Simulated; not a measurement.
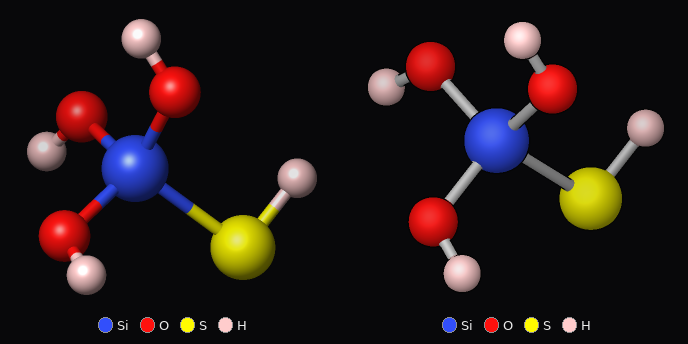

Both panels show the same species.

**Count the atoms of each element.**

H4O3SSi, 9 atoms: 4 hydrogen, 3 oxygen, 1 sulfur and 1 silicon.

**Give the symmetry (Schoenflies symbol).**

C1.

**How many bonds of each kind are drawn?**

3 O–Si, 3 O–H, 1 S–H, 1 S–Si. Sticks follow a distance rule.

**How many atoms are distinct by symmetry?**

9: 1 Si, 1 O, 1 S, 1 H, 1 O, 1 O, 1 H, 1 H, 1 H.

The parts below concern this one geometry. Atoms keep their numbers from picture to picture. Computed geometry: PBE0-D4/def2-TZVP optimisation.

**Vibrations**

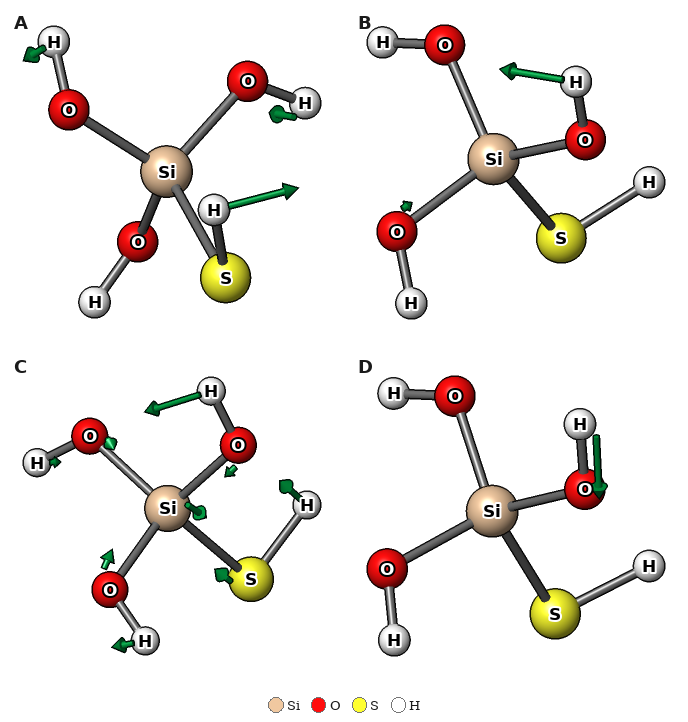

4 normal modes of one molecule or complex, as arrows. Harmonic vibrations computed with RKS PBE0-D4/def2-TZVP at a stationary point of the same level.

**Match the panels to the wavenumbers 216 cm⁻¹, 531 cm⁻¹, 877 cm⁻¹, 3906 cm⁻¹.**

A: 216 cm⁻¹, a torsion or out-of-plane motion in which bond lengths and bond angles hardly change
B: 877 cm⁻¹
C: 531 cm⁻¹
D: 3906 cm⁻¹, O–H stretching

**Dipole moment**

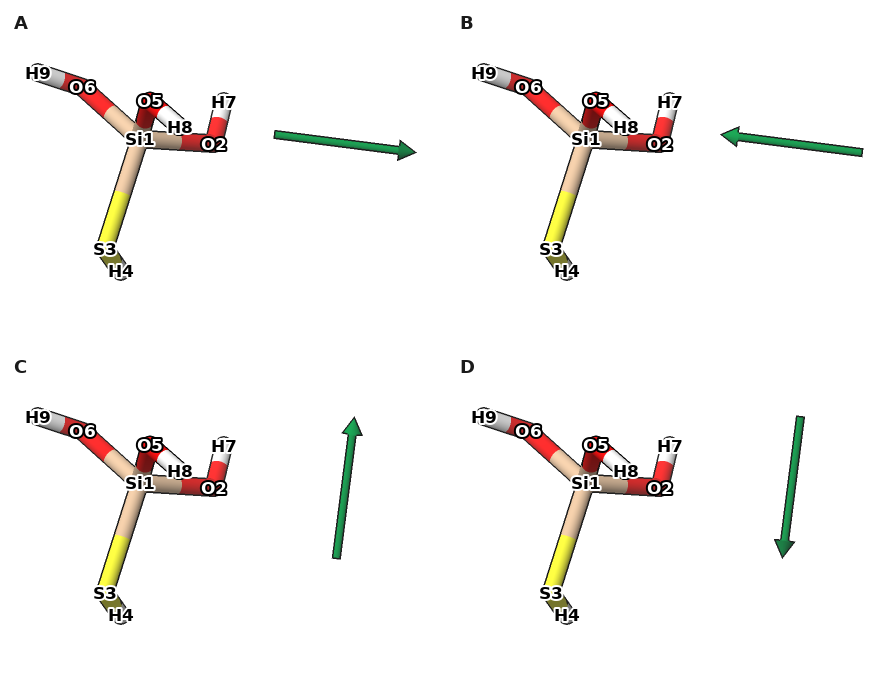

The same molecule four times, each with an arrow. Properties computed with RKS PBE0-D4/def2-TZVP.

**Which arrow points along the dipole moment, from the negative to the positive end?**

C. The dipole moment is 0.78 D; it points from the side of H4 to the side of H9 (the outermost atoms at the two ends).

**Charges**

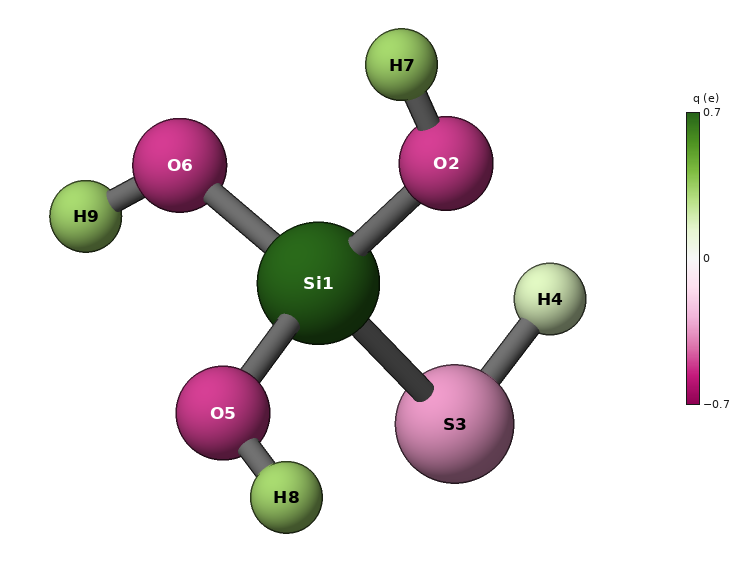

Atoms are coloured by their Mulliken charges. Level of theory: RKS PBE0-D4/def2-TZVP.

**Which atom carries the highest charge (most positive or least negative)?**

Si1 (0.69 e).

**And the lowest?**

O2, O5, O6 (−0.51 e).

Give the Mulliken charges atom by atom.

| atom | value (e) |
| --- | --- |
| Si1 | 0.69 |
| O2 | −0.51 |
| S3 | −0.35 |
| H4 | 0.18 |
| O5 | −0.51 |
| O6 | −0.51 |
| H7 | 0.34 |
| H8 | 0.33 |
| H9 | 0.33 |

Mulliken values depend strongly on the basis set and can even reverse the polarity of a bond.

Wall time of the runs with 9 atoms in the input: PBE0-D4/def2-TZVP, 48 s; PBE0-D4/def2-TZVP vibrational analysis, 99 s. They ran on 4 threads of Arm Neoverse V2. Launch command: `dft run in.yaml --threads 4 --pin off --events-out ev --progress --plain --max-ram 9574MiB`. This isn't a like-for-like benchmark. The hosts were shared, so the times are rough. The program was a development build.
